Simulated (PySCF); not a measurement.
# C5H11B3F2: what the fields show

Input

```
{"job": {"kind": "nmr", "xc": "PBE0", "basis": "pcSseg-1"}, "charge": 0, "multiplicity": 1}
B     -0.336272     2.206147     0.680664
C     -0.564565     0.958346    -0.193635
C     -1.571817     0.104926     0.082488
C     -1.875176    -1.155006    -0.655005
C      0.370460     0.633490    -1.339459
B      1.466925    -0.436833    -0.971092
C      1.951628    -0.529353     0.530799
B      0.801049    -0.866146     1.550907
F      0.498535    -0.116875     2.597647
F      0.143398    -2.015487     1.531188
H     -1.107679     2.489386     1.511584
H      0.600448     2.887592     0.507685
H     -2.246722     0.345723     0.892571
H     -2.425846    -1.846914    -0.023098
H     -0.962130    -1.639606    -0.996405
H     -2.489550    -0.933361    -1.530543
H      0.905532     1.546868    -1.616740
H     -0.203314     0.348985    -2.224440
H      1.929689    -1.129055    -1.795585
H      2.365131     0.438158     0.819683
H      2.741357    -1.274041     0.640313
```

Launched as:

```sh
OMP_NUM_THREADS=1 python probes_run.py task.json out
```

Geometry: GFN2-xTB.

Computed with PySCF, PBE0/pcSseg-1, SCF density, gas phase, non-relativistic.

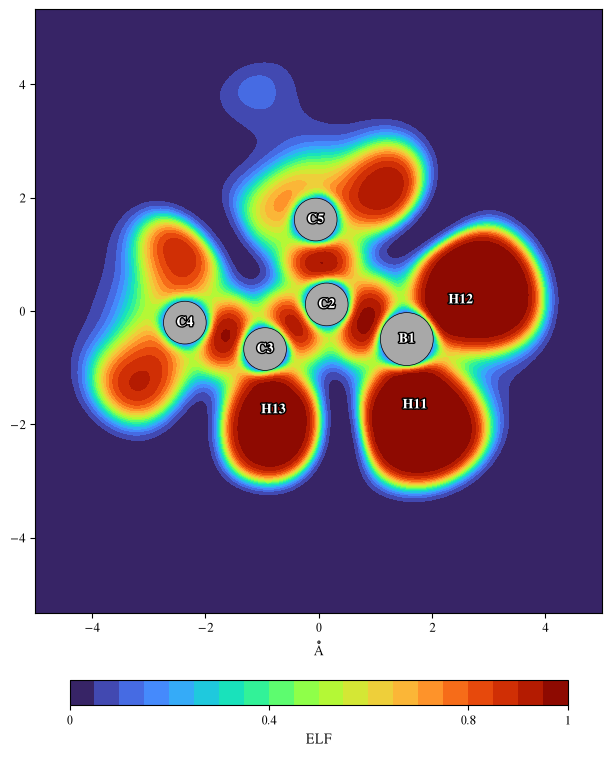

Figure 1. ELF on the plane of atoms H11, B1 and H12. Grey discs cover the atomic cores.

**Describe what can be read from this map.**

Atoms in the plane: B, C and H.
C–C (1.35 Å): the ELF peaks at about 0.95 between the atoms: localised, covalent bonding.
C–B (1.54 Å): the ELF peaks at about 1 between the atoms, as expected for a covalent bond.
C–H (1.08 Å): the ELF climbs to about 1 towards the hydrogen, as it does in any bond to H: a covalent bond by its length.
C–C (1.49 Å): the ELF peaks at about 0.95 between the atoms, as expected for a shared electron pair.
B–H (1.17 Å): the ELF climbs to about 1 towards the hydrogen; an ordinary covalent bond to hydrogen.

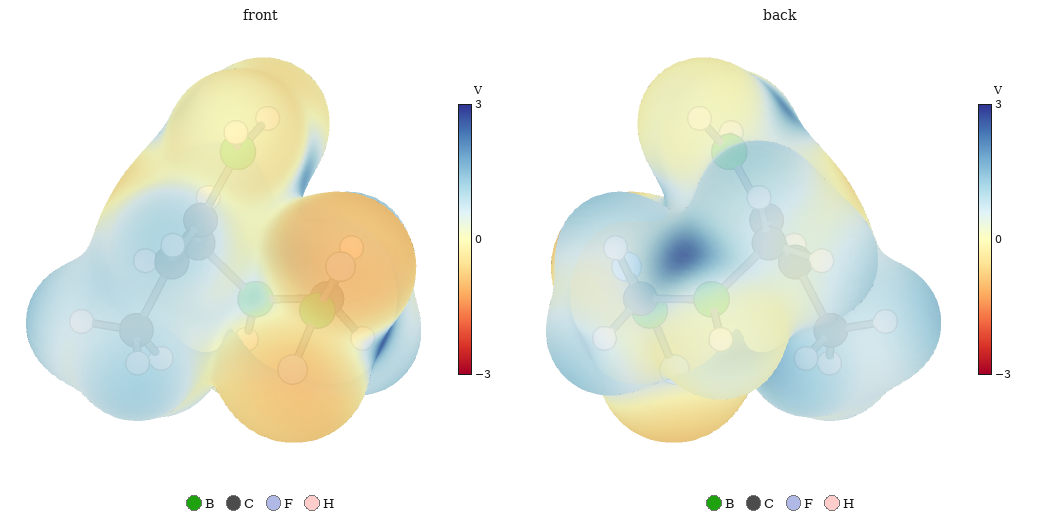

Figure 2. The molecular electrostatic potential painted on the density surface at 0.004 e/bohr³, seen from the front and from behind; red is negative and blue positive.

**Where is the surface potential most negative and most positive?**

The most negative region (about −1.0 V) lies over F9, the most positive (about +2.4 V) over B6 and B8.

The PBE0/pcSseg-1 NMR shielding run behind this (21 atoms in its input) needed 46 s of wall time on one thread of Arm Neoverse V2, with a peak memory of 1 GiB. The host was shared with other jobs.
